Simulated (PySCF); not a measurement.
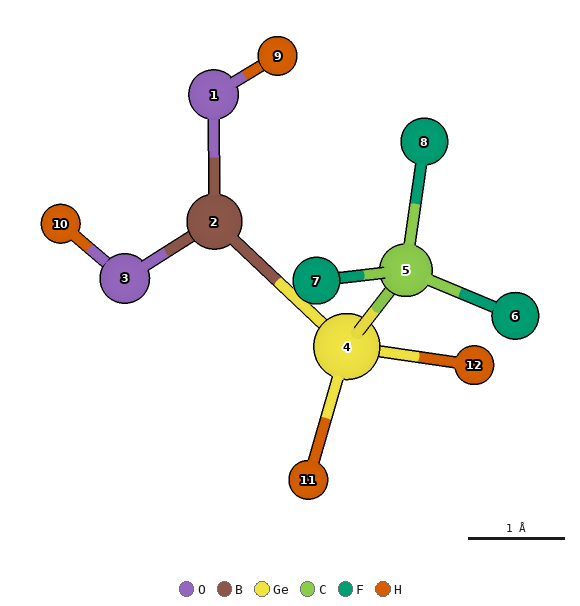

**Figure 1.** The input geometry (ball-and-stick view, seen at a tilt; atoms are numbered from 1 in the order of the input). Sticks mark near contacts.

NMR shielding calculation, with input and output: CH$_{4}$BF$_{3}$GeO$_{2}$

System: CH$_{4}$BF$_{3}$GeO$_{2}$, SMILES O[B](O)[GeH2][C](F)(F)F.
Method: GIAO PBE/pcSseg-1 NMR shielding, non-relativistic, gas phase (PySCF 2.14.0).

The geometry comes from this level: GFN2-xTB. It belongs to a series of runs on one base structure; here: PBE/pcSseg-1; grid level 3. Figures and captions count atoms from 1; the log counts them from 0 in places.

Output:
```
coarse grid: 53928 points
cycle   1  E = -2591.0430190359  dE =  5.489e-01  |g| = 1.652e+00  |ddm| = 3.241e+00
cycle   2  E = -2590.0862744025  dE =  9.567e-01  |g| = 2.865e+00  |ddm| = 2.739e+00
cycle   3  E = -2591.3440343196  dE = -1.258e+00  |g| = 3.742e-01  |ddm| = 2.198e+00
cycle   4  E = -2591.3669435818  dE = -2.291e-02  |g| = 1.181e-01  |ddm| = 2.670e-01
cycle   5  E = -2591.3682188239  dE = -1.275e-03  |g| = 3.157e-02  |ddm| = 9.622e-02
cycle   6  E = -2591.3684043881  dE = -1.856e-04  |g| = 1.368e-02  |ddm| = 4.018e-02
cycle   7  E = -2591.3684365859  dE = -3.220e-05  |g| = 3.147e-03  |ddm| = 9.806e-03
cycle   8  E = -2591.3684383016  dE = -1.716e-06  |g| = 1.031e-03  |ddm| = 3.226e-03
final grid: 158992 points
cycle   9  E = -2591.3685106497  dE =  3.688e-07  |g| = 1.933e-03  |ddm| = 3.397e-03
cycle  10  E = -2591.3685086735  dE =  1.976e-06  |g| = 3.928e-03  |ddm| = 3.966e-03
cycle  11  E = -2591.3685112925  dE = -2.619e-06  |g| = 4.097e-04  |ddm| = 2.503e-03
cycle  12  E = -2591.3685113291  dE = -3.663e-08  |g| = 5.364e-05  |ddm| = 3.667e-04
cycle  13  E = -2591.3685113295  dE = -4.407e-10  |g| = 1.130e-05  |ddm| = 3.980e-05
```

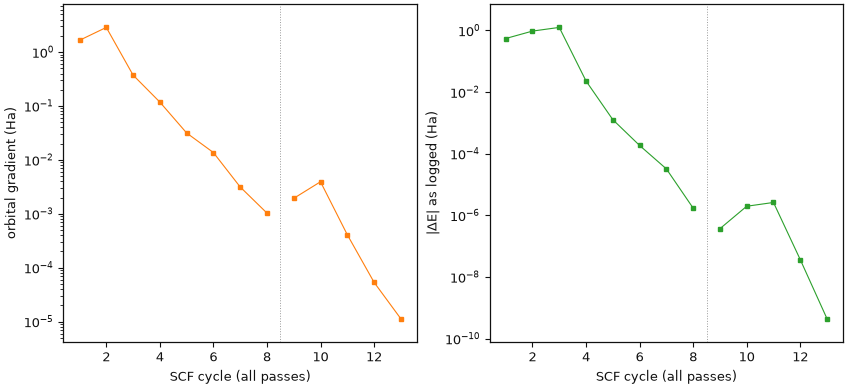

**Figure 2.** Convergence of the self-consistent field: orbital gradient and size of the energy change against the SCF cycle. The dotted line marks the change from a coarse to the final integration grid. The first 8 cycles use a coarse grid, the final grid takes over at cycle 9, and the field converges after 13 cycles in all.

```
converged SCF energy = -2591.3685113295

GIAO shielding tensors (ppm)
atom      isotropic    diamagn.    paramagn.     s11        s22        s33       span
  0 O      165.455     388.815    -223.360      6.591    241.879    247.895    241.304
  1 B       69.899     195.486    -125.587     56.587     65.752     87.357     30.769
  2 O      184.532     383.245    -198.713     71.725    224.433    257.439    185.715
  3 Ge    1551.096    2757.960   -1206.864   1461.520   1523.983   1667.785    206.265
  4 C       32.634     249.205    -216.572     25.035     28.253     44.613     19.577
  5 F      209.366     472.598    -263.232    119.582    208.504    300.010    180.428
  6 F      209.374     476.285    -266.911    111.767    213.761    302.593    190.825
  7 F      219.278     478.251    -258.973    115.182    218.786    323.866    208.684
  8 H       25.674      33.104      -7.430     19.289     25.246     32.487     13.198
  9 H       26.712      28.572      -1.860     21.216     21.909     37.012     15.796
 10 H       27.716      29.369      -1.653     21.091     23.124     38.933     17.842
 11 H       27.646      29.373      -1.726     21.182     23.268     38.488     17.307
```

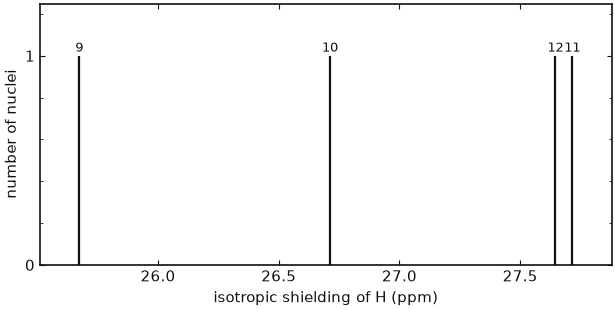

**Figure 3.** Isotropic shieldings of the hydrogen nuclei in this fixed geometry, labelled by atom number; shielding grows to the right, so chemical shift grows to the left. The least shielded is H9 (25.7 ppm), the most shielded H11 (27.7 ppm).

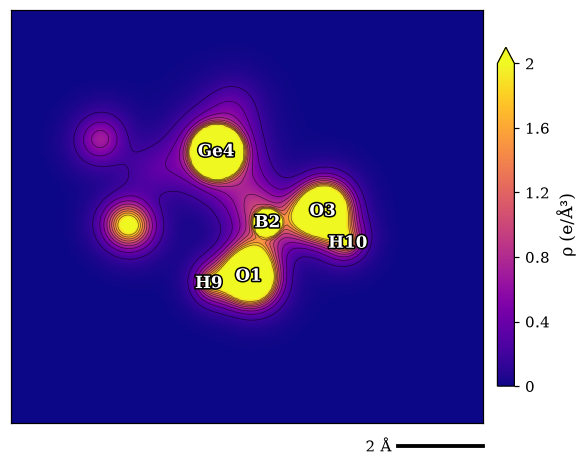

**Figure 4.** Total electron density on the plane of atoms O3, B2 and Ge4. Atoms in the plane: O, B, Ge and H. Ge–B (2.06 Å): ρ at the midpoint is about 0.77 e/Å³.

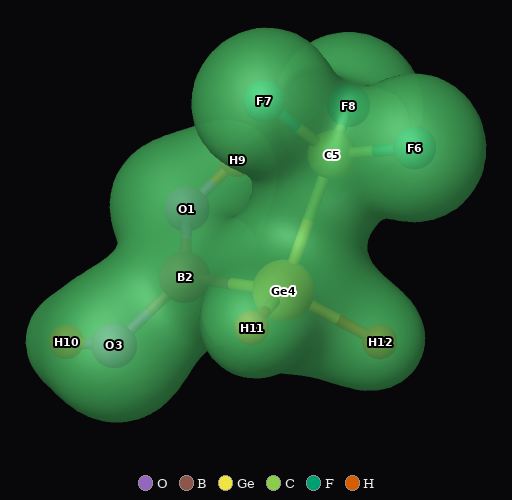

**Figure 5.** Isosurface of the electron density at 0.2 e/Å³ (green), seen at an oblique angle. At this value the surface is in one piece. On the grid the lowest density along these lines, outside the cores, is 1.7 e/Å³ (B–O, 1.34 Å), 1.9 e/Å³ (C–F, 1.34 Å), 0.79 e/Å³ (C–Ge, 2.02 Å) and 0.76 e/Å³ (Ge–B, 2.06 Å).

This output came from the following input.

The input:
```
{"job": {"kind": "nmr", "xc": "PBE", "basis": "pcSseg-1", "pop": false, "grid": 3}, "charge": 0, "multiplicity": 1}
O      1.521787     1.403017     0.512117
B      1.446674     0.237024    -0.138217
O      2.467258    -0.192945    -0.886864
Ge    -0.163976    -1.043502    -0.109408
C     -1.813816     0.093675     0.139451
F     -2.924368    -0.531766     0.545993
F     -2.140099     0.772495    -0.979211
F     -1.557802     1.052011     1.077979
H      0.771799     1.703258     1.026505
H      3.239421     0.376685    -0.932952
H     -0.509894    -1.863314    -1.316773
H     -0.335785    -2.007323     1.035352
```

The first line tells a small driver script what to run in PySCF; the rest is the geometry in Å.

Launched with:
```bash
OMP_NUM_THREADS=1 python <driver script> task.json out
```

Results in brief:

```tsv
quantity	value
outcome	converged
total energy	−2591.368511 hartree
HOMO	−7.29 eV
LUMO	−1.33 eV
dipole moment	2.61 D
isotropic shielding, O	165.5 to 184.5 ppm
isotropic shielding, B	69.9 ppm
isotropic shielding, Ge	1551.1 ppm
isotropic shielding, C	32.6 ppm
isotropic shielding, F	209.4 to 219.3 ppm
hardware	1 CPU thread, shared host
wall time	38 s
peak memory	0.8 GiB
```

Remarks:

Settings chosen away from the usual ones: PBE/pcSseg-1; grid level 3. Spin–orbit coupling is left out, which matters for the heavy atoms.

Hardware used: one thread of Arm Neoverse V1. The machine was shared with other jobs.
